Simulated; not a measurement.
**Molecular dynamics of CH7GaS (part 1 of 3)**

CH7GaS, computed with RKS r2SCAN-D4/def2-SVP.

It belongs to a series of runs on one base structure; here: dynamics from the highest image of the converged band. Figures and captions count atoms from 1; the log counts them from 0 in places.

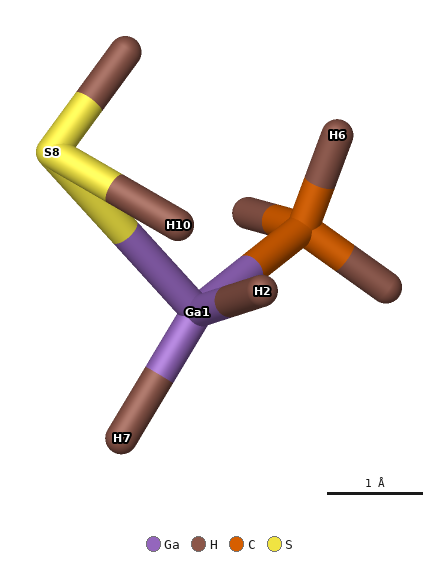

*The structure as given in the input (stick view, seen at a tilt; atoms are numbered from 1 in the order of the input). Sticks mark near contacts.*

Bond lengths as drawn: C–Ga 1.96 Å, C–H 1.10 Å, Ga–H 1.55 to 1.73 Å, Ga–S 2.50 Å and H–S 1.35 to 1.64 Å.

## The input
```yaml
crystal:
  periodic: [false, false, false]
  atoms:
    - { symbol: Ga, position_ang: [-0.04956, 0.247858, -0.034916] }
    - { symbol: H, position_ang: [-0.003345, -0.277628, 1.607645] }
    - { symbol: C, position_ang: [1.719582, 0.075395, -0.851677] }
    - { symbol: H, position_ang: [1.905393, -0.970657, -1.143754] }
    - { symbol: H, position_ang: [1.78697, 0.698833, -1.75675] }
    - { symbol: H, position_ang: [2.512945, 0.382958, -0.154022] }
    - { symbol: H, position_ang: [-1.495632, 0.013549, -0.548751] }
    - { symbol: S, position_ang: [-0.171218, 2.390278, 1.250154] }
    - { symbol: H, position_ang: [1.171876, 2.498238, 1.36554] }
    - { symbol: H, position_ang: [-0.085913, 0.833976, 1.75933] }
basis:
  gaussian: { orbitals: def2-SVP }
hamiltonian:
  xc: r2scan
  dispersion: d4
md:
  timestep: 0.5
  n_steps: 200
  ensemble: nve
  temperature: 300.0
  initial_velocities: maxwell_boltzmann
  seed: 5150
```

Machine: 4 threads of Arm Neoverse V2, 24 GiB of memory available, shared host.

Launch command:
```bash
dft run input.yaml --threads 4 --pin off --max-ram 5120MiB --backend cpu --events-out ev --progress --plain --runs-dir out
```

## What the program printed
```
Engine: dft, aarch64-unknown-linux-gnu
Functional definition: r2SCAN
  parameter k0 = 0.174
  parameter k1 = 0.065
  parameter a1 = 4.9479
  exchange = r2scan_x(k0 = k0, k1 = k1, a1 = a1)
  correlation = r2scan_c
1124 factors; their error is unknown
mean field evaluation 1: about -64344.7462 eV, gradient 5.4e1 eV
mean field evaluation 2: about -64336.9776 eV, gradient 7.4e1 eV
mean field evaluation 4: about -64351.2695 eV, gradient 2.5e0 eV
mean field evaluation 8: about -64351.2355 eV, gradient 1.4e-1 eV
mean field evaluation 16: about -64351.2355 eV, gradient 5.2e-5 eV
mean field -64351.23554053 eV, -2364.8642872802 hartree, gradient 5.2e-5 eV, S^2 0.000000; 0 other end points of the search recorded, 0 dependent functions left out
the calculation of the forces begins
reference -64351.23555138 eV, -2364.8642876791 hartree; 30, 30 occupied and 69, 69 virtual orbitals, 1124 factors
md step     0: t =     0.00 fs  T =   300.0 K  F+E_penalty+E_count = -64351.28333349 eV  E_kin = 0.310224 eV  conserved = -64350.97310949 eV  (28 SCF iters)
these checks for a lower state are left out or cut short: starts, cluster_reference, orbital_swaps, neighbouring_geometries, increment
1124 factors; their error is unknown
mean field -64351.23189016 eV, -2364.8641531316 hartree, gradient 2.2e-5 eV, S^2 0.000000; 0 other end points of the search recorded, 0 dependent functions left out
the calculation of the forces begins
reference -64351.23190102 eV, -2364.8641535309 hartree; 30, 30 occupied and 69, 69 virtual orbitals, 1124 factors
md step     1: t =     0.50 fs  T =   296.5 K  F+E_penalty+E_count = -64351.27968726 eV  E_kin = 0.306597 eV  conserved = -64350.97308993 eV  (29 SCF iters)
[... from here on the SCF iterations and repeated set-up lines of each step are left out, up to the last step ...]
md step     2: t =     1.00 fs  T =   287.2 K  F+E_penalty+E_count = -64351.26996943 eV  E_kin = 0.296943 eV  conserved = -64350.97302638 eV  (30 SCF iters)
md step     3: t =     1.50 fs  T =   273.0 K  F+E_penalty+E_count = -64351.25520472 eV  E_kin = 0.282275 eV  conserved = -64350.97292929 eV  (30 SCF iters)
md step     4: t =     2.00 fs  T =   255.4 K  F+E_penalty+E_count = -64351.23694294 eV  E_kin = 0.264126 eV  conserved = -64350.97281657 eV  (30 SCF iters)
md step     5: t =     2.50 fs  T =   236.2 K  F+E_penalty+E_count = -64351.21697827 eV  E_kin = 0.244270 eV  conserved = -64350.97270783 eV  (31 SCF iters)
md step     6: t =     3.00 fs  T =   217.0 K  F+E_penalty+E_count = -64351.19703398 eV  E_kin = 0.224414 eV  conserved = -64350.97261980 eV  (32 SCF iters)
md step     7: t =     3.50 fs  T =   199.1 K  F+E_penalty+E_count = -64351.17849760 eV  E_kin = 0.205935 eV  conserved = -64350.97256292 eV  (32 SCF iters)
md step     8: t =     4.00 fs  T =   183.5 K  F+E_penalty+E_count = -64351.16226965 eV  E_kin = 0.189732 eV  conserved = -64350.97253737 eV  (32 SCF iters)
md step     9: t =     4.50 fs  T =   170.4 K  F+E_penalty+E_count = -64351.14875617 eV  E_kin = 0.176220 eV  conserved = -64350.97253606 eV  (31 SCF iters)
md step    10: t =     5.00 fs  T =   160.0 K  F+E_penalty+E_count = -64351.13797743 eV  E_kin = 0.165429 eV  conserved = -64350.97254811 eV  (31 SCF iters)
md step    11: t =     5.50 fs  T =   152.0 K  F+E_penalty+E_count = -64351.12974145 eV  E_kin = 0.157179 eV  conserved = -64350.97256239 eV  (31 SCF iters)
md step    12: t =     6.00 fs  T =   146.3 K  F+E_penalty+E_count = -64351.12382034 eV  E_kin = 0.151249 eV  conserved = -64350.97257090 eV  (29 SCF iters)
md step    13: t =     6.50 fs  T =   142.6 K  F+E_penalty+E_count = -64351.12007603 eV  E_kin = 0.147504 eV  conserved = -64350.97257196 eV  (30 SCF iters)
md step    14: t =     7.00 fs  T =   141.1 K  F+E_penalty+E_count = -64351.11849738 eV  E_kin = 0.145929 eV  conserved = -64350.97256814 eV  (29 SCF iters)
md step    15: t =     7.50 fs  T =   141.8 K  F+E_penalty+E_count = -64351.11915190 eV  E_kin = 0.146584 eV  conserved = -64350.97256780 eV  (30 SCF iters)
md step    16: t =     8.00 fs  T =   144.6 K  F+E_penalty+E_count = -64351.12206600 eV  E_kin = 0.149486 eV  conserved = -64350.97257974 eV  (30 SCF iters)
md step    17: t =     8.50 fs  T =   149.4 K  F+E_penalty+E_count = -64351.12709121 eV  E_kin = 0.154481 eV  conserved = -64350.97261010 eV  (29 SCF iters)
md step    18: t =     9.00 fs  T =   155.8 K  F+E_penalty+E_count = -64351.13381198 eV  E_kin = 0.161153 eV  conserved = -64350.97265876 eV  (28 SCF iters)
md step    19: t =     9.50 fs  T =   163.3 K  F+E_penalty+E_count = -64351.14154628 eV  E_kin = 0.168827 eV  conserved = -64350.97271969 eV  (29 SCF iters)
md step    20: t =    10.00 fs  T =   170.8 K  F+E_penalty+E_count = -64351.14945083 eV  E_kin = 0.176671 eV  conserved = -64350.97277973 eV  (29 SCF iters)
md step    21: t =    10.50 fs  T =   177.8 K  F+E_penalty+E_count = -64351.15671992 eV  E_kin = 0.183897 eV  conserved = -64350.97282310 eV  (29 SCF iters)
md step    22: t =    11.00 fs  T =   183.7 K  F+E_penalty+E_count = -64351.16282271 eV  E_kin = 0.189987 eV  conserved = -64350.97283596 eV  (30 SCF iters)
md step    23: t =    11.50 fs  T =   188.5 K  F+E_penalty+E_count = -64351.16770882 eV  E_kin = 0.194898 eV  conserved = -64350.97281067 eV  (30 SCF iters)
md step    24: t =    12.00 fs  T =   192.6 K  F+E_penalty+E_count = -64351.17191190 eV  E_kin = 0.199163 eV  conserved = -64350.97274892 eV  (30 SCF iters)
md step    25: t =    12.50 fs  T =   197.1 K  F+E_penalty+E_count = -64351.17650310 eV  E_kin = 0.203839 eV  conserved = -64350.97266372 eV  (29 SCF iters)
md step    26: t =    13.00 fs  T =   203.4 K  F+E_penalty+E_count = -64351.18287328 eV  E_kin = 0.210294 eV  conserved = -64350.97257885 eV  (30 SCF iters)
md step    27: t =    13.50 fs  T =   212.6 K  F+E_penalty+E_count = -64351.19236532 eV  E_kin = 0.219843 eV  conserved = -64350.97252233 eV  (30 SCF iters)
md step    28: t =    14.00 fs  T =   225.6 K  F+E_penalty+E_count = -64351.20584757 eV  E_kin = 0.233330 eV  conserved = -64350.97251803 eV  (30 SCF iters)
md step    29: t =    14.50 fs  T =   242.5 K  F+E_penalty+E_count = -64351.22336079 eV  E_kin = 0.250785 eV  conserved = -64350.97257577 eV  (30 SCF iters)
md step    30: t =    15.00 fs  T =   262.4 K  F+E_penalty+E_count = -64351.24398271 eV  E_kin = 0.271296 eV  conserved = -64350.97268673 eV  (30 SCF iters)
md step    31: t =    15.50 fs  T =   283.5 K  F+E_penalty+E_count = -64351.26598766 eV  E_kin = 0.293165 eV  conserved = -64350.97282279 eV  (30 SCF iters)
md step    32: t =    16.00 fs  T =   304.0 K  F+E_penalty+E_count = -64351.28727630 eV  E_kin = 0.314328 eV  conserved = -64350.97294812 eV  (28 SCF iters)
md step    33: t =    16.50 fs  T =   321.9 K  F+E_penalty+E_count = -64351.30592384 eV  E_kin = 0.332893 eV  conserved = -64350.97303086 eV  (29 SCF iters)
md step    34: t =    17.00 fs  T =   336.2 K  F+E_penalty+E_count = -64351.32066367 eV  E_kin = 0.347610 eV  conserved = -64350.97305363 eV  (30 SCF iters)
md step    35: t =    17.50 fs  T =   346.3 K  F+E_penalty+E_count = -64351.33115943 eV  E_kin = 0.358144 eV  conserved = -64350.97301504 eV  (29 SCF iters)
md step    36: t =    18.00 fs  T =   353.1 K  F+E_penalty+E_count = -64351.33802449 eV  E_kin = 0.365096 eV  conserved = -64350.97292875 eV  (29 SCF iters)
md step    37: t =    18.50 fs  T =   357.6 K  F+E_penalty+E_count = -64351.34262225 eV  E_kin = 0.369807 eV  conserved = -64350.97281559 eV  (27 SCF iters)
md step    38: t =    19.00 fs  T =   361.7 K  F+E_penalty+E_count = -64351.34674260 eV  E_kin = 0.374044 eV  conserved = -64350.97269818 eV  (28 SCF iters)
md step    39: t =    19.50 fs  T =   367.1 K  F+E_penalty+E_count = -64351.35224924 eV  E_kin = 0.379653 eV  conserved = -64350.97259592 eV  (29 SCF iters)
md step    40: t =    20.00 fs  T =   375.5 K  F+E_penalty+E_count = -64351.36077413 eV  E_kin = 0.388251 eV  conserved = -64350.97252322 eV  (29 SCF iters)
md step    41: t =    20.50 fs  T =   387.8 K  F+E_penalty+E_count = -64351.37349098 eV  E_kin = 0.401002 eV  conserved = -64350.97248863 eV  (29 SCF iters)
md step    42: t =    21.00 fs  T =   404.7 K  F+E_penalty+E_count = -64351.39097650 eV  E_kin = 0.418480 eV  conserved = -64350.97249616 eV  (27 SCF iters)
md step    43: t =    21.50 fs  T =   426.1 K  F+E_penalty+E_count = -64351.41314307 eV  E_kin = 0.440596 eV  conserved = -64350.97254736 eV  (29 SCF iters)
md step    44: t =    22.00 fs  T =   451.2 K  F+E_penalty+E_count = -64351.43921345 eV  E_kin = 0.466572 eV  conserved = -64350.97264165 eV  (28 SCF iters)
md step    45: t =    22.50 fs  T =   478.7 K  F+E_penalty+E_count = -64351.46773635 eV  E_kin = 0.494963 eV  conserved = -64350.97277327 eV  (28 SCF iters)
md step    46: t =    23.00 fs  T =   506.5 K  F+E_penalty+E_count = -64351.49667504 eV  E_kin = 0.523744 eV  conserved = -64350.97293080 eV  (29 SCF iters)
md step    47: t =    23.50 fs  T =   532.4 K  F+E_penalty+E_count = -64351.52360138 eV  E_kin = 0.550511 eV  conserved = -64350.97309065 eV  (29 SCF iters)
md step    48: t =    24.00 fs  T =   554.0 K  F+E_penalty+E_count = -64351.54606382 eV  E_kin = 0.572846 eV  conserved = -64350.97321812 eV  (29 SCF iters)
md step    49: t =    24.50 fs  T =   569.4 K  F+E_penalty+E_count = -64351.56212408 eV  E_kin = 0.588851 eV  conserved = -64350.97327333 eV  (29 SCF iters)
md step    50: t =    25.00 fs  T =   578.0 K  F+E_penalty+E_count = -64351.57095430 eV  E_kin = 0.597728 eV  conserved = -64350.97322657 eV  (28 SCF iters)
md step    51: t =    25.50 fs  T =   580.4 K  F+E_penalty+E_count = -64351.57326811 eV  E_kin = 0.600190 eV  conserved = -64350.97307804 eV  (29 SCF iters)
md step    52: t =    26.00 fs  T =   578.7 K  F+E_penalty+E_count = -64351.57130384 eV  E_kin = 0.598435 eV  conserved = -64350.97286844 eV  (28 SCF iters)
md step    53: t =    26.50 fs  T =   575.9 K  F+E_penalty+E_count = -64351.56819945 eV  E_kin = 0.595526 eV  conserved = -64350.97267362 eV  (28 SCF iters)
md step    54: t =    27.00 fs  T =   574.7 K  F+E_penalty+E_count = -64351.56687358 eV  E_kin = 0.594301 eV  conserved = -64350.97257275 eV  (28 SCF iters)
md step    55: t =    27.50 fs  T =   576.6 K  F+E_penalty+E_count = -64351.56888185 eV  E_kin = 0.596279 eV  conserved = -64350.97260258 eV  (28 SCF iters)
md step    56: t =    28.00 fs  T =   581.3 K  F+E_penalty+E_count = -64351.57384884 eV  E_kin = 0.601103 eV  conserved = -64350.97274590 eV  (28 SCF iters)
md step    57: t =    28.50 fs  T =   586.8 K  F+E_penalty+E_count = -64351.57973054 eV  E_kin = 0.606792 eV  conserved = -64350.97293879 eV  (29 SCF iters)
md step    58: t =    29.00 fs  T =   590.5 K  F+E_penalty+E_count = -64351.58374697 eV  E_kin = 0.610639 eV  conserved = -64350.97310828 eV  (29 SCF iters)
md step    59: t =    29.50 fs  T =   590.1 K  F+E_penalty+E_count = -64351.58346341 eV  E_kin = 0.610260 eV  conserved = -64350.97320378 eV  (29 SCF iters)
md step    60: t =    30.00 fs  T =   584.4 K  F+E_penalty+E_count = -64351.57754691 eV  E_kin = 0.604335 eV  conserved = -64350.97321165 eV  (28 SCF iters)
md step    61: t =    30.50 fs  T =   573.3 K  F+E_penalty+E_count = -64351.56599846 eV  E_kin = 0.592854 eV  conserved = -64350.97314466 eV  (28 SCF iters)
md step    62: t =    31.00 fs  T =   557.9 K  F+E_penalty+E_count = -64351.54997197 eV  E_kin = 0.576943 eV  conserved = -64350.97302858 eV  (29 SCF iters)
md step    63: t =    31.50 fs  T =   540.1 K  F+E_penalty+E_count = -64351.53138923 eV  E_kin = 0.558500 eV  conserved = -64350.97288950 eV  (28 SCF iters)
md step    64: t =    32.00 fs  T =   522.0 K  F+E_penalty+E_count = -64351.51253271 eV  E_kin = 0.539785 eV  conserved = -64350.97274809 eV  (29 SCF iters)
md step    65: t =    32.50 fs  T =   505.8 K  F+E_penalty+E_count = -64351.49570146 eV  E_kin = 0.523078 eV  conserved = -64350.97262338 eV  (28 SCF iters, 3 dispersion substeps)
md step    66: t =    33.00 fs  T =   493.6 K  F+E_penalty+E_count = -64351.48291317 eV  E_kin = 0.510382 eV  conserved = -64350.97253129 eV  (29 SCF iters, 3 dispersion substeps)
md step    67: t =    33.50 fs  T =   486.6 K  F+E_penalty+E_count = -64351.47563611 eV  E_kin = 0.503149 eV  conserved = -64350.97248704 eV  (29 SCF iters, 3 dispersion substeps)
md step    68: t =    34.00 fs  T =   485.5 K  F+E_penalty+E_count = -64351.47454300 eV  E_kin = 0.502041 eV  conserved = -64350.97250173 eV  (28 SCF iters, 3 dispersion substeps)
md step    69: t =    34.50 fs  T =   490.1 K  F+E_penalty+E_count = -64351.47933629 eV  E_kin = 0.506758 eV  conserved = -64350.97257825 eV  (28 SCF iters, 3 dispersion substeps)
md step    70: t =    35.00 fs  T =   499.0 K  F+E_penalty+E_count = -64351.48871162 eV  E_kin = 0.516004 eV  conserved = -64350.97270769 eV  (29 SCF iters, 3 dispersion substeps)
md step    71: t =    35.50 fs  T =   510.3 K  F+E_penalty+E_count = -64351.50051179 eV  E_kin = 0.527645 eV  conserved = -64350.97286719 eV  (28 SCF iters, 3 dispersion substeps)
md step    72: t =    36.00 fs  T =   521.3 K  F+E_penalty+E_count = -64351.51208972 eV  E_kin = 0.539066 eV  conserved = -64350.97302406 eV  (29 SCF iters, 3 dispersion substeps)
md step    73: t =    36.50 fs  T =   529.6 K  F+E_penalty+E_count = -64351.52083888 eV  E_kin = 0.547700 eV  conserved = -64350.97313924 eV  (28 SCF iters, 3 dispersion substeps)
md step    74: t =    37.00 fs  T =   533.5 K  F+E_penalty+E_count = -64351.52481173 eV  E_kin = 0.551636 eV  conserved = -64350.97317565 eV  (28 SCF iters, 3 dispersion substeps)
md step    75: t =    37.50 fs  T =   532.1 K  F+E_penalty+E_count = -64351.52329980 eV  E_kin = 0.550192 eV  conserved = -64350.97310814 eV  (28 SCF iters, 3 dispersion substeps)
md step    76: t =    38.00 fs  T =   526.3 K  F+E_penalty+E_count = -64351.51720403 eV  E_kin = 0.544264 eV  conserved = -64350.97293999 eV  (28 SCF iters, 3 dispersion substeps)
md step    77: t =    38.50 fs  T =   518.6 K  F+E_penalty+E_count = -64351.50897208 eV  E_kin = 0.536260 eV  conserved = -64350.97271212 eV  (28 SCF iters, 3 dispersion substeps)
md step    78: t =    39.00 fs  T =   512.0 K  F+E_penalty+E_count = -64351.50195977 eV  E_kin = 0.529460 eV  conserved = -64350.97249935 eV  (28 SCF iters, 3 dispersion substeps)
md step    79: t =    39.50 fs  T =   509.5 K  F+E_penalty+E_count = -64351.49929781 eV  E_kin = 0.526912 eV  conserved = -64350.97238532 eV  (28 SCF iters, 3 dispersion substeps)
md step    80: t =    40.00 fs  T =   512.7 K  F+E_penalty+E_count = -64351.50264598 eV  E_kin = 0.530222 eV  conserved = -64350.97242364 eV  (27 SCF iters, 3 dispersion substeps)
md step    81: t =    40.50 fs  T =   521.0 K  F+E_penalty+E_count = -64351.51140212 eV  E_kin = 0.538795 eV  conserved = -64350.97260746 eV  (30 SCF iters, 3 dispersion substeps)
md step    82: t =    41.00 fs  T =   531.8 K  F+E_penalty+E_count = -64351.52280221 eV  E_kin = 0.549931 eV  conserved = -64350.97287126 eV  (28 SCF iters, 3 dispersion substeps)
md step    83: t =    41.50 fs  T =   541.3 K  F+E_penalty+E_count = -64351.53288776 eV  E_kin = 0.559764 eV  conserved = -64350.97312416 eV  (28 SCF iters, 3 dispersion substeps)
md step    84: t =    42.00 fs  T =   546.0 K  F+E_penalty+E_count = -64351.53786699 eV  E_kin = 0.564579 eV  conserved = -64350.97328830 eV  (28 SCF iters, 3 dispersion substeps)
md step    85: t =    42.50 fs  T =   543.4 K  F+E_penalty+E_count = -64351.53528643 eV  E_kin = 0.561959 eV  conserved = -64350.97332727 eV  (28 SCF iters, 3 dispersion substeps)
md step    86: t =    43.00 fs  T =   533.2 K  F+E_penalty+E_count = -64351.52461167 eV  E_kin = 0.551366 eV  conserved = -64350.97324573 eV  (29 SCF iters, 3 dispersion substeps)
md step    87: t =    43.50 fs  T =   516.5 K  F+E_penalty+E_count = -64351.50716892 eV  E_kin = 0.534089 eV  conserved = -64350.97307989 eV  (29 SCF iters, 3 dispersion substeps)
md step    88: t =    44.00 fs  T =   495.8 K  F+E_penalty+E_count = -64351.48560672 eV  E_kin = 0.512728 eV  conserved = -64350.97287836 eV  (28 SCF iters, 3 dispersion substeps)
md step    89: t =    44.50 fs  T =   474.3 K  F+E_penalty+E_count = -64351.46314639 eV  E_kin = 0.490460 eV  conserved = -64350.97268657 eV  (28 SCF iters, 3 dispersion substeps)
md step    90: t =    45.00 fs  T =   454.8 K  F+E_penalty+E_count = -64351.44286004 eV  E_kin = 0.470320 eV  conserved = -64350.97254052 eV  (29 SCF iters, 3 dispersion substeps)
md step    91: t =    45.50 fs  T =   439.7 K  F+E_penalty+E_count = -64351.42710890 eV  E_kin = 0.454651 eV  conserved = -64350.97245787 eV  (28 SCF iters, 3 dispersion substeps)
md step    92: t =    46.00 fs  T =   430.1 K  F+E_penalty+E_count = -64351.41722800 eV  E_kin = 0.444783 eV  conserved = -64350.97244455 eV  (29 SCF iters, 3 dispersion substeps)
md step    93: t =    46.50 fs  T =   426.4 K  F+E_penalty+E_count = -64351.41343108 eV  E_kin = 0.440936 eV  conserved = -64350.97249520 eV  (28 SCF iters, 3 dispersion substeps)
md step    94: t =    47.00 fs  T =   427.7 K  F+E_penalty+E_count = -64351.41489200 eV  E_kin = 0.442294 eV  conserved = -64350.97259848 eV  (28 SCF iters, 3 dispersion substeps)
md step    95: t =    47.50 fs  T =   432.5 K  F+E_penalty+E_count = -64351.41993194 eV  E_kin = 0.447192 eV  conserved = -64350.97273949 eV  (29 SCF iters, 3 dispersion substeps)
md step    96: t =    48.00 fs  T =   438.4 K  F+E_penalty+E_count = -64351.42627431 eV  E_kin = 0.453375 eV  conserved = -64350.97289937 eV  (29 SCF iters, 3 dispersion substeps)
md step    97: t =    48.50 fs  T =   443.2 K  F+E_penalty+E_count = -64351.43136768 eV  E_kin = 0.458314 eV  conserved = -64350.97305331 eV  (28 SCF iters)
md step    98: t =    49.00 fs  T =   444.5 K  F+E_penalty+E_count = -64351.43280126 eV  E_kin = 0.459632 eV  conserved = -64350.97316878 eV  (28 SCF iters)
md step    99: t =    49.50 fs  T =   440.6 K  F+E_penalty+E_count = -64351.42882052 eV  E_kin = 0.455611 eV  conserved = -64350.97320995 eV  (28 SCF iters)
md step   100: t =    50.00 fs  T =   431.0 K  F+E_penalty+E_count = -64351.41887309 eV  E_kin = 0.445722 eV  conserved = -64350.97315075 eV  (28 SCF iters)
md step   101: t =    50.50 fs  T =   416.8 K  F+E_penalty+E_count = -64351.40400541 eV  E_kin = 0.431019 eV  conserved = -64350.97298641 eV  (29 SCF iters)
md step   102: t =    51.00 fs  T =   400.5 K  F+E_penalty+E_count = -64351.38687359 eV  E_kin = 0.414119 eV  conserved = -64350.97275435 eV  (29 SCF iters)
md step   103: t =    51.50 fs  T =   385.5 K  F+E_penalty+E_count = -64351.37113101 eV  E_kin = 0.398600 eV  conserved = -64350.97253076 eV  (29 SCF iters)
md step   104: t =    52.00 fs  T =   375.1 K  F+E_penalty+E_count = -64351.36024848 eV  E_kin = 0.387845 eV  conserved = -64350.97240354 eV  (29 SCF iters)
md step   105: t =    52.50 fs  T =   371.1 K  F+E_penalty+E_count = -64351.35619359 eV  E_kin = 0.383768 eV  conserved = -64350.97242586 eV  (29 SCF iters)
```

Time and hardware: the r2SCAN-D4/def2-SVP dynamics run behind this (10 atoms in its input) needed 4.7 min of wall time on 4 threads of Arm Neoverse V2. The machine was shared with other jobs. The program was a development build.
